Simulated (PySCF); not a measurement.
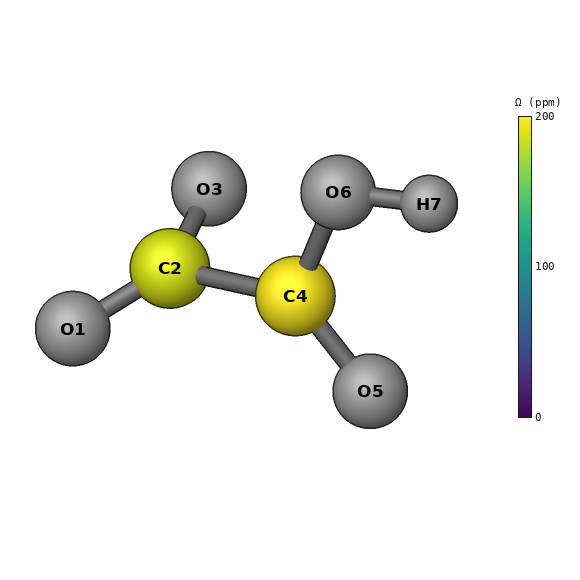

The C atoms are coloured by the span of their shielding tensor. State: charge −1, singlet. Geometry: a frame of a GFN2-xTB molecular-dynamics simulation, not a minimum. Method: GIAO PBE0/pcSseg-1 NMR shielding, non-relativistic, gas phase (PySCF 2.14.0). Principal shieldings σ11 ≤ σ22 ≤ σ33, span Ω = σ33 − σ11, skew κ = 3(σiso − σ22)/Ω.

Give the shielding tensors of the C atoms.

| atom | σ11 | σ22 | σ33 | σiso | Ω | κ |
| --- | --- | --- | --- | --- | --- | --- |
| C2 | −70.3 | 43.3 | 118.0 | 30.3 | 188.3 | −0.21 |
| C4 | −115.6 | 20.4 | 82.6 | −4.2 | 198.2 | −0.37 |

Shieldings and span in ppm.

Cost: the PBE0/pcSseg-1 NMR shielding run behind this (7 atoms in its input) needed 8.8 s of wall time on one thread of Arm Neoverse N1, with a peak memory of 0.5 GiB. The host was shared with other jobs.
